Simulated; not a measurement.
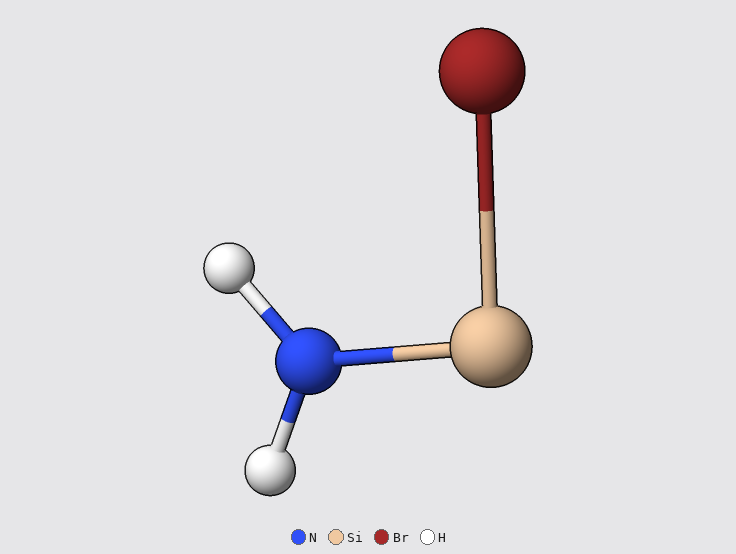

The structure as it stands in the input.

Input:

```yaml
crystal:
  periodic: [false, false, false]
  atoms:
    - {symbol: N, position_ang: [-0.473475, 0.240735, -0.418136]}
    - {symbol: Si, position_ang: [-0.221807, -1.071876, 0.632688]}
    - {symbol: Br, position_ang: [1.905488, -0.565898, 1.279005]}
    - {symbol: H, position_ang: [0.188317, 0.974134, -0.625704]}
    - {symbol: H, position_ang: [-1.348623, 0.349305, -0.909253]}
basis:
  gaussian: {orbitals: def2-SVP}
hamiltonian: {xc: {name: PBE}}
md: {timestep: 0.5 fs, n_steps: 50, ensemble: nve, temperature: 300, initial_velocities: maxwell_boltzmann, seed: 182}
```

It was started with:

```sh
dft run in.yaml --threads 4 --pin off --events-out ev --progress --plain --max-ram 10444MiB
```

Output (its end):

```
mean field -79419.30995190 eV, -2918.6058083907 hartree, gradient 2.2e-5 eV, S^2 0.000000; 1 other end points of the search recorded, 0 dependent functions left out
the calculation of the forces begins
reference -79419.30998217 eV, -2918.6058095029 hartree; 29, 29 occupied and 45, 45 virtual orbitals, 829 factors
md step    50: t =    25.00 fs  T =   194.5 K  F+E_penalty+E_count = -79419.30995190 eV  E_kin = 0.075410 eV  conserved = -79419.23454237 eV  (29 SCF iters)
Total energy: -79419.30998217 eV, -2918.6058095029 hartree
Atom 0 at    -0.539240     0.276737    -0.453729 Å, force     1.646248     0.599575    -0.092584 eV/Å
Atom 1 at    -0.235889    -1.082599     0.631836 Å, force    -0.149675     0.582578    -0.419678 eV/Å
Atom 2 at     1.922332    -0.568811     1.288760 Å, force    -0.136106     0.029322    -0.085625 eV/Å
Atom 3 at     0.189356     1.006590    -0.756789 Å, force    -1.154302    -1.150561     0.580089 eV/Å
Atom 4 at    -1.378675     0.346245    -1.033123 Å, force    -0.206165    -0.060913     0.017798 eV/Å
Dipole moment:    -0.340605     0.270976    -0.429436 e Å
```

The calculation finished and met its thresholds.

Cost: the run behind this (5 atoms in its input) needed 26 s of wall time on 4 threads of Arm Neoverse V1. The host was shared, and the program was a development build.
